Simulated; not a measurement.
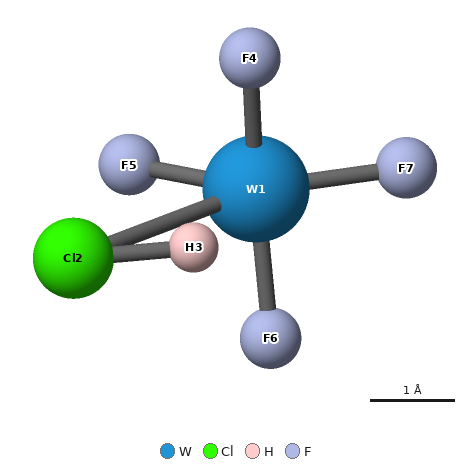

Figure 1. The starting structure (ball-and-stick view, seen at a tilt; atoms are numbered from 1 in the order of the input). Sticks mark near contacts. Bond lengths as drawn: Cl–H 1.44 Å, Cl–W 2.88 Å and F–W 1.83 to 1.85 Å.

# Run report: WHClF$_{4}$, molecular dynamics (part 1 of 5)

System: WHClF$_{4}$.
Method: RKS r2SCANh-D4/def2-SVP.

It belongs to a series of runs on one base structure; here: dynamics from the highest image of the converged band. Figures and captions count atoms from 1; the log counts them from 0 in places.

What the program printed:
```
Engine: dft, aarch64-unknown-linux-gnu
Functional definition: r2SCANh
  parameter a = 0.1
  parameter k0 = 0.174
  parameter k1 = 0.065
  parameter a1 = 4.9479
  exchange = (1 - a)*r2scan_x(k0 = k0, k1 = k1, a1 = a1) + a*exact_x
  correlation = r2scan_c
1134 factors; integrals over basis functions are off by at most 2.0e-4 eV
mean field evaluation 1: about -25210.3486 eV, gradient 6.6e1 eV
mean field evaluation 2: about -25135.3967 eV, gradient 2.2e2 eV
mean field evaluation 4: about -25217.8342 eV, gradient 1.1e1 eV
mean field evaluation 8: about -25218.1316 eV, gradient 2.6e-1 eV
mean field evaluation 16: about -25218.1317 eV, gradient 3.2e-5 eV
mean field -25218.13171417 eV, -926.7492470320 hartree, gradient 3.2e-5 eV, S^2 0.000000; 0 other end points of the search recorded, 0 dependent functions left out
the calculation of the forces begins
reference -25218.13173630 eV, -926.7492478453 hartree; 34, 34 occupied and 77, 77 virtual orbitals, 1134 factors
md step     0: t =     0.00 fs  T =   300.0 K  F+E_penalty+E_count = -25218.17513777 eV  E_kin = 0.193890 eV  conserved = -25217.98124777 eV  (34 SCF iters)
these checks for a lower state are left out or cut short: starts, cluster_reference, orbital_swaps, neighbouring_geometries, increment
1134 factors; integrals over basis functions are off by at most 2.0e-4 eV
mean field -25218.13129529 eV, -926.7492316387 hartree, gradient 1.8e-5 eV, S^2 0.000000; 0 other end points of the search recorded, 0 dependent functions left out
the calculation of the forces begins
reference -25218.13131743 eV, -926.7492324522 hartree; 34, 34 occupied and 77, 77 virtual orbitals, 1134 factors
md step     1: t =     0.50 fs  T =   299.4 K  F+E_penalty+E_count = -25218.17472767 eV  E_kin = 0.193484 eV  conserved = -25217.98124319 eV  (35 SCF iters, 5 dispersion substeps)
[... from here on the SCF iterations and repeated set-up lines of each step are left out, up to the last step ...]
md step     2: t =     1.00 fs  T =   297.0 K  F+E_penalty+E_count = -25218.17316526 eV  E_kin = 0.191929 eV  conserved = -25217.98123609 eV  (36 SCF iters, 5 dispersion substeps)
md step     3: t =     1.50 fs  T =   292.9 K  F+E_penalty+E_count = -25218.17055141 eV  E_kin = 0.189324 eV  conserved = -25217.98122722 eV  (36 SCF iters, 5 dispersion substeps)
md step     4: t =     2.00 fs  T =   287.5 K  F+E_penalty+E_count = -25218.16701647 eV  E_kin = 0.185799 eV  conserved = -25217.98121741 eV  (36 SCF iters, 5 dispersion substeps)
md step     5: t =     2.50 fs  T =   280.8 K  F+E_penalty+E_count = -25218.16270882 eV  E_kin = 0.181502 eV  conserved = -25217.98120719 eV  (36 SCF iters, 5 dispersion substeps)
md step     6: t =     3.00 fs  T =   273.2 K  F+E_penalty+E_count = -25218.15778564 eV  E_kin = 0.176589 eV  conserved = -25217.98119701 eV  (36 SCF iters, 5 dispersion substeps)
md step     7: t =     3.50 fs  T =   264.9 K  F+E_penalty+E_count = -25218.15240534 eV  E_kin = 0.171218 eV  conserved = -25217.98118722 eV  (36 SCF iters, 5 dispersion substeps)
md step     8: t =     4.00 fs  T =   256.1 K  F+E_penalty+E_count = -25218.14672174 eV  E_kin = 0.165544 eV  conserved = -25217.98117803 eV  (36 SCF iters, 5 dispersion substeps)
md step     9: t =     4.50 fs  T =   247.1 K  F+E_penalty+E_count = -25218.14088003 eV  E_kin = 0.159710 eV  conserved = -25217.98116969 eV  (36 SCF iters, 5 dispersion substeps)
md step    10: t =     5.00 fs  T =   238.0 K  F+E_penalty+E_count = -25218.13501345 eV  E_kin = 0.153851 eV  conserved = -25217.98116205 eV  (36 SCF iters, 5 dispersion substeps)
md step    11: t =     5.50 fs  T =   229.1 K  F+E_penalty+E_count = -25218.12924204 eV  E_kin = 0.148087 eV  conserved = -25217.98115518 eV  (36 SCF iters, 5 dispersion substeps)
md step    12: t =     6.00 fs  T =   220.5 K  F+E_penalty+E_count = -25218.12367194 eV  E_kin = 0.142522 eV  conserved = -25217.98114954 eV  (38 SCF iters, 5 dispersion substeps)
md step    13: t =     6.50 fs  T =   212.4 K  F+E_penalty+E_count = -25218.11839391 eV  E_kin = 0.137249 eV  conserved = -25217.98114480 eV  (38 SCF iters, 5 dispersion substeps)
md step    14: t =     7.00 fs  T =   204.8 K  F+E_penalty+E_count = -25218.11348447 eV  E_kin = 0.132344 eV  conserved = -25217.98114093 eV  (38 SCF iters, 5 dispersion substeps)
md step    15: t =     7.50 fs  T =   197.8 K  F+E_penalty+E_count = -25218.10900613 eV  E_kin = 0.127868 eV  conserved = -25217.98113790 eV  (38 SCF iters, 5 dispersion substeps)
md step    16: t =     8.00 fs  T =   191.7 K  F+E_penalty+E_count = -25218.10500735 eV  E_kin = 0.123872 eV  conserved = -25217.98113511 eV  (38 SCF iters, 5 dispersion substeps)
md step    17: t =     8.50 fs  T =   186.3 K  F+E_penalty+E_count = -25218.10152532 eV  E_kin = 0.120392 eV  conserved = -25217.98113362 eV  (38 SCF iters, 5 dispersion substeps)
md step    18: t =     9.00 fs  T =   181.7 K  F+E_penalty+E_count = -25218.09858322 eV  E_kin = 0.117450 eV  conserved = -25217.98113294 eV  (33 SCF iters, 5 dispersion substeps)
md step    19: t =     9.50 fs  T =   178.0 K  F+E_penalty+E_count = -25218.09619252 eV  E_kin = 0.115059 eV  conserved = -25217.98113320 eV  (38 SCF iters, 5 dispersion substeps)
md step    20: t =    10.00 fs  T =   175.2 K  F+E_penalty+E_count = -25218.09435178 eV  E_kin = 0.113218 eV  conserved = -25217.98113400 eV  (38 SCF iters, 5 dispersion substeps)
md step    21: t =    10.50 fs  T =   173.2 K  F+E_penalty+E_count = -25218.09304775 eV  E_kin = 0.111912 eV  conserved = -25217.98113579 eV  (38 SCF iters, 5 dispersion substeps)
md step    22: t =    11.00 fs  T =   171.9 K  F+E_penalty+E_count = -25218.09225363 eV  E_kin = 0.111115 eV  conserved = -25217.98113848 eV  (37 SCF iters, 5 dispersion substeps)
md step    23: t =    11.50 fs  T =   171.4 K  F+E_penalty+E_count = -25218.09192959 eV  E_kin = 0.110787 eV  conserved = -25217.98114210 eV  (37 SCF iters, 5 dispersion substeps)
md step    24: t =    12.00 fs  T =   171.6 K  F+E_penalty+E_count = -25218.09202271 eV  E_kin = 0.110876 eV  conserved = -25217.98114657 eV  (37 SCF iters, 5 dispersion substeps)
md step    25: t =    12.50 fs  T =   172.2 K  F+E_penalty+E_count = -25218.09246822 eV  E_kin = 0.111316 eV  conserved = -25217.98115174 eV  (37 SCF iters, 5 dispersion substeps)
md step    26: t =    13.00 fs  T =   173.3 K  F+E_penalty+E_count = -25218.09319180 eV  E_kin = 0.112034 eV  conserved = -25217.98115743 eV  (37 SCF iters, 5 dispersion substeps)
md step    27: t =    13.50 fs  T =   174.8 K  F+E_penalty+E_count = -25218.09411386 eV  E_kin = 0.112950 eV  conserved = -25217.98116375 eV  (37 SCF iters, 5 dispersion substeps)
md step    28: t =    14.00 fs  T =   176.4 K  F+E_penalty+E_count = -25218.09515330 eV  E_kin = 0.113984 eV  conserved = -25217.98116916 eV  (37 SCF iters, 5 dispersion substeps)
md step    29: t =    14.50 fs  T =   178.0 K  F+E_penalty+E_count = -25218.09623803 eV  E_kin = 0.115064 eV  conserved = -25217.98117361 eV  (37 SCF iters, 5 dispersion substeps)
md step    30: t =    15.00 fs  T =   179.7 K  F+E_penalty+E_count = -25218.09731154 eV  E_kin = 0.116135 eV  conserved = -25217.98117681 eV  (37 SCF iters, 5 dispersion substeps)
md step    31: t =    15.50 fs  T =   181.3 K  F+E_penalty+E_count = -25218.09834078 eV  E_kin = 0.117163 eV  conserved = -25217.98117805 eV  (37 SCF iters, 5 dispersion substeps)
md step    32: t =    16.00 fs  T =   182.8 K  F+E_penalty+E_count = -25218.09932331 eV  E_kin = 0.118147 eV  conserved = -25217.98117674 eV  (37 SCF iters, 5 dispersion substeps)
md step    33: t =    16.50 fs  T =   184.3 K  F+E_penalty+E_count = -25218.10029106 eV  E_kin = 0.119118 eV  conserved = -25217.98117330 eV  (36 SCF iters, 5 dispersion substeps)
md step    34: t =    17.00 fs  T =   185.9 K  F+E_penalty+E_count = -25218.10130678 eV  E_kin = 0.120138 eV  conserved = -25217.98116829 eV  (37 SCF iters, 5 dispersion substeps)
md step    35: t =    17.50 fs  T =   187.7 K  F+E_penalty+E_count = -25218.10245487 eV  E_kin = 0.121292 eV  conserved = -25217.98116275 eV  (38 SCF iters, 5 dispersion substeps)
md step    36: t =    18.00 fs  T =   189.8 K  F+E_penalty+E_count = -25218.10382489 eV  E_kin = 0.122667 eV  conserved = -25217.98115808 eV  (34 SCF iters, 5 dispersion substeps)
md step    37: t =    18.50 fs  T =   192.4 K  F+E_penalty+E_count = -25218.10548987 eV  E_kin = 0.124334 eV  conserved = -25217.98115580 eV  (38 SCF iters, 5 dispersion substeps)
md step    38: t =    19.00 fs  T =   195.5 K  F+E_penalty+E_count = -25218.10748312 eV  E_kin = 0.126326 eV  conserved = -25217.98115723 eV  (38 SCF iters, 5 dispersion substeps)
md step    39: t =    19.50 fs  T =   199.0 K  F+E_penalty+E_count = -25218.10977835 eV  E_kin = 0.128615 eV  conserved = -25217.98116332 eV  (38 SCF iters, 5 dispersion substeps)
md step    40: t =    20.00 fs  T =   202.9 K  F+E_penalty+E_count = -25218.11227770 eV  E_kin = 0.131104 eV  conserved = -25217.98117379 eV  (38 SCF iters, 5 dispersion substeps)
md step    41: t =    20.50 fs  T =   206.8 K  F+E_penalty+E_count = -25218.11481320 eV  E_kin = 0.133625 eV  conserved = -25217.98118790 eV  (38 SCF iters, 5 dispersion substeps)
md step    42: t =    21.00 fs  T =   210.4 K  F+E_penalty+E_count = -25218.11716003 eV  E_kin = 0.135956 eV  conserved = -25217.98120405 eV  (35 SCF iters, 5 dispersion substeps)
md step    43: t =    21.50 fs  T =   213.3 K  F+E_penalty+E_count = -25218.11906169 eV  E_kin = 0.137841 eV  conserved = -25217.98122022 eV  (37 SCF iters, 5 dispersion substeps)
md step    44: t =    22.00 fs  T =   215.1 K  F+E_penalty+E_count = -25218.12026146 eV  E_kin = 0.139027 eV  conserved = -25217.98123435 eV  (36 SCF iters, 5 dispersion substeps)
md step    45: t =    22.50 fs  T =   215.5 K  F+E_penalty+E_count = -25218.12053455 eV  E_kin = 0.139290 eV  conserved = -25217.98124468 eV  (36 SCF iters, 5 dispersion substeps)
md step    46: t =    23.00 fs  T =   214.2 K  F+E_penalty+E_count = -25218.11971535 eV  E_kin = 0.138465 eV  conserved = -25217.98125006 eV  (37 SCF iters, 5 dispersion substeps)
md step    47: t =    23.50 fs  T =   211.1 K  F+E_penalty+E_count = -25218.11771572 eV  E_kin = 0.136466 eV  conserved = -25217.98125003 eV  (36 SCF iters, 5 dispersion substeps)
md step    48: t =    24.00 fs  T =   206.2 K  F+E_penalty+E_count = -25218.11453267 eV  E_kin = 0.133288 eV  conserved = -25217.98124478 eV  (36 SCF iters, 5 dispersion substeps)
md step    49: t =    24.50 fs  T =   199.6 K  F+E_penalty+E_count = -25218.11024560 eV  E_kin = 0.129011 eV  conserved = -25217.98123506 eV  (36 SCF iters, 5 dispersion substeps)
md step    50: t =    25.00 fs  T =   191.5 K  F+E_penalty+E_count = -25218.10500525 eV  E_kin = 0.123783 eV  conserved = -25217.98122196 eV  (36 SCF iters, 5 dispersion substeps)
md step    51: t =    25.50 fs  T =   182.3 K  F+E_penalty+E_count = -25218.09901664 eV  E_kin = 0.117810 eV  conserved = -25217.98120677 eV  (35 SCF iters, 5 dispersion substeps)
md step    52: t =    26.00 fs  T =   172.3 K  F+E_penalty+E_count = -25218.09251885 eV  E_kin = 0.111328 eV  conserved = -25217.98119053 eV  (36 SCF iters, 5 dispersion substeps)
md step    53: t =    26.50 fs  T =   161.8 K  F+E_penalty+E_count = -25218.08576523 eV  E_kin = 0.104590 eV  conserved = -25217.98117497 eV  (37 SCF iters, 5 dispersion substeps)
md step    54: t =    27.00 fs  T =   151.4 K  F+E_penalty+E_count = -25218.07900243 eV  E_kin = 0.097842 eV  conserved = -25217.98116089 eV  (37 SCF iters, 5 dispersion substeps)
md step    55: t =    27.50 fs  T =   141.3 K  F+E_penalty+E_count = -25218.07245452 eV  E_kin = 0.091305 eV  conserved = -25217.98114915 eV  (34 SCF iters, 5 dispersion substeps)
md step    56: t =    28.00 fs  T =   131.8 K  F+E_penalty+E_count = -25218.06630898 eV  E_kin = 0.085169 eV  conserved = -25217.98114033 eV  (38 SCF iters, 5 dispersion substeps)
md step    57: t =    28.50 fs  T =   123.1 K  F+E_penalty+E_count = -25218.06070680 eV  E_kin = 0.079572 eV  conserved = -25217.98113482 eV  (38 SCF iters, 5 dispersion substeps)
md step    58: t =    29.00 fs  T =   115.4 K  F+E_penalty+E_count = -25218.05573635 eV  E_kin = 0.074604 eV  conserved = -25217.98113275 eV  (38 SCF iters, 5 dispersion substeps)
md step    59: t =    29.50 fs  T =   108.8 K  F+E_penalty+E_count = -25218.05143118 eV  E_kin = 0.070297 eV  conserved = -25217.98113403 eV  (38 SCF iters, 5 dispersion substeps)
md step    60: t =    30.00 fs  T =   103.1 K  F+E_penalty+E_count = -25218.04777149 eV  E_kin = 0.066633 eV  conserved = -25217.98113832 eV  (38 SCF iters, 5 dispersion substeps)
md step    61: t =    30.50 fs  T =    98.3 K  F+E_penalty+E_count = -25218.04468944 eV  E_kin = 0.063544 eV  conserved = -25217.98114509 eV  (37 SCF iters, 5 dispersion substeps)
md step    62: t =    31.00 fs  T =    94.3 K  F+E_penalty+E_count = -25218.04207791 eV  E_kin = 0.060924 eV  conserved = -25217.98115359 eV  (37 SCF iters, 5 dispersion substeps)
md step    63: t =    31.50 fs  T =    90.7 K  F+E_penalty+E_count = -25218.03980267 eV  E_kin = 0.058640 eV  conserved = -25217.98116308 eV  (36 SCF iters, 5 dispersion substeps)
md step    64: t =    32.00 fs  T =    87.5 K  F+E_penalty+E_count = -25218.03771638 eV  E_kin = 0.056544 eV  conserved = -25217.98117219 eV  (37 SCF iters, 5 dispersion substeps)
md step    65: t =    32.50 fs  T =    84.3 K  F+E_penalty+E_count = -25218.03567625 eV  E_kin = 0.054496 eV  conserved = -25217.98118009 eV  (36 SCF iters, 5 dispersion substeps)
md step    66: t =    33.00 fs  T =    81.0 K  F+E_penalty+E_count = -25218.03356017 eV  E_kin = 0.052375 eV  conserved = -25217.98118556 eV  (36 SCF iters, 5 dispersion substeps)
md step    67: t =    33.50 fs  T =    77.5 K  F+E_penalty+E_count = -25218.03128366 eV  E_kin = 0.050096 eV  conserved = -25217.98118786 eV  (35 SCF iters, 5 dispersion substeps)
md step    68: t =    34.00 fs  T =    73.7 K  F+E_penalty+E_count = -25218.02881254 eV  E_kin = 0.047626 eV  conserved = -25217.98118644 eV  (36 SCF iters, 5 dispersion substeps)
md step    69: t =    34.50 fs  T =    69.6 K  F+E_penalty+E_count = -25218.02617111 eV  E_kin = 0.044990 eV  conserved = -25217.98118123 eV  (37 SCF iters, 5 dispersion substeps)
md step    70: t =    35.00 fs  T =    65.4 K  F+E_penalty+E_count = -25218.02344313 eV  E_kin = 0.042270 eV  conserved = -25217.98117268 eV  (36 SCF iters, 5 dispersion substeps)
md step    71: t =    35.50 fs  T =    61.3 K  F+E_penalty+E_count = -25218.02076455 eV  E_kin = 0.039603 eV  conserved = -25217.98116164 eV  (37 SCF iters, 5 dispersion substeps)
md step    72: t =    36.00 fs  T =    57.5 K  F+E_penalty+E_count = -25218.01830857 eV  E_kin = 0.037159 eV  conserved = -25217.98114976 eV  (37 SCF iters, 5 dispersion substeps)
md step    73: t =    36.50 fs  T =    54.3 K  F+E_penalty+E_count = -25218.01626301 eV  E_kin = 0.035124 eV  conserved = -25217.98113855 eV  (36 SCF iters, 5 dispersion substeps)
md step    74: t =    37.00 fs  T =    52.1 K  F+E_penalty+E_count = -25218.01480534 eV  E_kin = 0.033676 eV  conserved = -25217.98112959 eV  (35 SCF iters, 5 dispersion substeps)
md step    75: t =    37.50 fs  T =    51.0 K  F+E_penalty+E_count = -25218.01407785 eV  E_kin = 0.032954 eV  conserved = -25217.98112408 eV  (38 SCF iters, 5 dispersion substeps)
md step    76: t =    38.00 fs  T =    51.1 K  F+E_penalty+E_count = -25218.01416823 eV  E_kin = 0.033045 eV  conserved = -25217.98112285 eV  (36 SCF iters, 5 dispersion substeps)
md step    77: t =    38.50 fs  T =    52.6 K  F+E_penalty+E_count = -25218.01509796 eV  E_kin = 0.033972 eV  conserved = -25217.98112589 eV  (35 SCF iters, 5 dispersion substeps)
md step    78: t =    39.00 fs  T =    55.2 K  F+E_penalty+E_count = -25218.01682141 eV  E_kin = 0.035689 eV  conserved = -25217.98113261 eV  (35 SCF iters, 5 dispersion substeps)
md step    79: t =    39.50 fs  T =    58.9 K  F+E_penalty+E_count = -25218.01923373 eV  E_kin = 0.038092 eV  conserved = -25217.98114169 eV  (35 SCF iters, 5 dispersion substeps)
md step    80: t =    40.00 fs  T =    63.5 K  F+E_penalty+E_count = -25218.02218748 eV  E_kin = 0.041035 eV  conserved = -25217.98115257 eV  (36 SCF iters, 5 dispersion substeps)
md step    81: t =    40.50 fs  T =    68.6 K  F+E_penalty+E_count = -25218.02550938 eV  E_kin = 0.044346 eV  conserved = -25217.98116365 eV  (35 SCF iters, 5 dispersion substeps)
md step    82: t =    41.00 fs  T =    74.0 K  F+E_penalty+E_count = -25218.02901970 eV  E_kin = 0.047846 eV  conserved = -25217.98117350 eV  (35 SCF iters, 5 dispersion substeps)
md step    83: t =    41.50 fs  T =    79.5 K  F+E_penalty+E_count = -25218.03254946 eV  E_kin = 0.051367 eV  conserved = -25217.98118248 eV  (35 SCF iters, 5 dispersion substeps)
md step    84: t =    42.00 fs  T =    84.7 K  F+E_penalty+E_count = -25218.03594823 eV  E_kin = 0.054758 eV  conserved = -25217.98118977 eV  (36 SCF iters, 5 dispersion substeps)
md step    85: t =    42.50 fs  T =    89.6 K  F+E_penalty+E_count = -25218.03909221 eV  E_kin = 0.057897 eV  conserved = -25217.98119541 eV  (35 SCF iters, 5 dispersion substeps)
md step    86: t =    43.00 fs  T =    93.9 K  F+E_penalty+E_count = -25218.04188477 eV  E_kin = 0.060686 eV  conserved = -25217.98119898 eV  (36 SCF iters, 5 dispersion substeps)
md step    87: t =    43.50 fs  T =    97.6 K  F+E_penalty+E_count = -25218.04425717 eV  E_kin = 0.063056 eV  conserved = -25217.98120134 eV  (35 SCF iters, 5 dispersion substeps)
md step    88: t =    44.00 fs  T =   100.5 K  F+E_penalty+E_count = -25218.04616388 eV  E_kin = 0.064961 eV  conserved = -25217.98120245 eV  (36 SCF iters, 5 dispersion substeps)
md step    89: t =    44.50 fs  T =   102.7 K  F+E_penalty+E_count = -25218.04758076 eV  E_kin = 0.066378 eV  conserved = -25217.98120248 eV  (36 SCF iters, 5 dispersion substeps)
md step    90: t =    45.00 fs  T =   104.1 K  F+E_penalty+E_count = -25218.04850224 eV  E_kin = 0.067301 eV  conserved = -25217.98120146 eV  (35 SCF iters, 5 dispersion substeps)
md step    91: t =    45.50 fs  T =   104.8 K  F+E_penalty+E_count = -25218.04893978 eV  E_kin = 0.067740 eV  conserved = -25217.98119961 eV  (36 SCF iters, 5 dispersion substeps)
md step    92: t =    46.00 fs  T =   104.8 K  F+E_penalty+E_count = -25218.04892037 eV  E_kin = 0.067724 eV  conserved = -25217.98119687 eV  (36 SCF iters, 5 dispersion substeps)
md step    93: t =    46.50 fs  T =   104.1 K  F+E_penalty+E_count = -25218.04848606 eV  E_kin = 0.067293 eV  conserved = -25217.98119310 eV  (36 SCF iters, 5 dispersion substeps)
md step    94: t =    47.00 fs  T =   102.9 K  F+E_penalty+E_count = -25218.04769373 eV  E_kin = 0.066505 eV  conserved = -25217.98118869 eV  (33 SCF iters, 5 dispersion substeps)
md step    95: t =    47.50 fs  T =   101.2 K  F+E_penalty+E_count = -25218.04661299 eV  E_kin = 0.065429 eV  conserved = -25217.98118358 eV  (37 SCF iters, 5 dispersion substeps)
md step    96: t =    48.00 fs  T =    99.3 K  F+E_penalty+E_count = -25218.04532521 eV  E_kin = 0.064147 eV  conserved = -25217.98117854 eV  (37 SCF iters, 5 dispersion substeps)
md step    97: t =    48.50 fs  T =    97.1 K  F+E_penalty+E_count = -25218.04391788 eV  E_kin = 0.062745 eV  conserved = -25217.98117270 eV  (37 SCF iters, 5 dispersion substeps)
md step    98: t =    49.00 fs  T =    94.9 K  F+E_penalty+E_count = -25218.04248352 eV  E_kin = 0.061317 eV  conserved = -25217.98116698 eV  (36 SCF iters, 5 dispersion substeps)
md step    99: t =    49.50 fs  T =    92.8 K  F+E_penalty+E_count = -25218.04111180 eV  E_kin = 0.059950 eV  conserved = -25217.98116210 eV  (37 SCF iters, 5 dispersion substeps)
md step   100: t =    50.00 fs  T =    90.9 K  F+E_penalty+E_count = -25218.03988232 eV  E_kin = 0.058724 eV  conserved = -25217.98115799 eV  (37 SCF iters, 5 dispersion substeps)
md step   101: t =    50.50 fs  T =    89.3 K  F+E_penalty+E_count = -25218.03885870 eV  E_kin = 0.057703 eV  conserved = -25217.98115547 eV  (35 SCF iters, 5 dispersion substeps)
md step   102: t =    51.00 fs  T =    88.1 K  F+E_penalty+E_count = -25218.03807964 eV  E_kin = 0.056925 eV  conserved = -25217.98115502 eV  (35 SCF iters, 5 dispersion substeps)
md step   103: t =    51.50 fs  T =    87.3 K  F+E_penalty+E_count = -25218.03755197 eV  E_kin = 0.056395 eV  conserved = -25217.98115718 eV  (36 SCF iters, 5 dispersion substeps)
md step   104: t =    52.00 fs  T =    86.8 K  F+E_penalty+E_count = -25218.03724402 eV  E_kin = 0.056082 eV  conserved = -25217.98116211 eV  (35 SCF iters, 5 dispersion substeps)
md step   105: t =    52.50 fs  T =    86.5 K  F+E_penalty+E_count = -25218.03708217 eV  E_kin = 0.055912 eV  conserved = -25217.98116996 eV  (35 SCF iters, 5 dispersion substeps)
md step   106: t =    53.00 fs  T =    86.3 K  F+E_penalty+E_count = -25218.03695039 eV  E_kin = 0.055770 eV  conserved = -25217.98118062 eV  (34 SCF iters, 5 dispersion substeps)
md step   107: t =    53.50 fs  T =    85.9 K  F+E_penalty+E_count = -25218.03669511 eV  E_kin = 0.055502 eV  conserved = -25217.98119341 eV  (36 SCF iters, 5 dispersion substeps)
md step   108: t =    54.00 fs  T =    85.0 K  F+E_penalty+E_count = -25218.03613678 eV  E_kin = 0.054930 eV  conserved = -25217.98120671 eV  (36 SCF iters, 5 dispersion substeps)
md step   109: t =    54.50 fs  T =    83.4 K  F+E_penalty+E_count = -25218.03509119 eV  E_kin = 0.053872 eV  conserved = -25217.98121890 eV  (36 SCF iters, 5 dispersion substeps)
```

The r2SCANh-D4/def2-SVP dynamics run behind this (7 atoms in its input) took 14 min of wall time on 4 threads of Arm Neoverse V1, with a peak memory of 0.32 GiB. The command was `dft run input.yaml --threads 4 --pin off --max-ram 5120MiB --backend cpu --events-out ev --progress --plain --runs-dir out`. The host was shared, so the time is rough. The program was a development build.
